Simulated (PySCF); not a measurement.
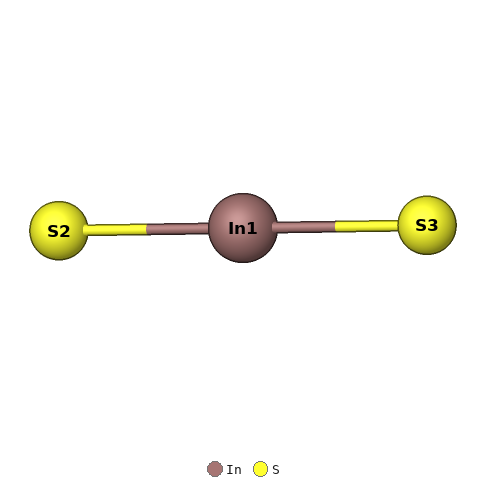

The species has charge −1 and is a spin singlet. Harmonic vibrations computed with RKS-based PBE0, In def2-TZVPD with ECP28, S def2-TZVPD; scalar-relativistic core potentials; density fitting (PySCF 2.14.0) at a stationary point of the same level.

Is this a minimum or a saddle point?

Answer. A minimum: no imaginary frequency, and the lowest mode lies at 107 cm⁻¹.

How many vibrational modes are there, and where do they lie?

Answer. 4 modes: 107, 107, 391, 484 cm⁻¹.

Timing: the PySCF run behind this (3 atoms in its input) needed 23 s of wall time on 4 threads (processor not recorded).
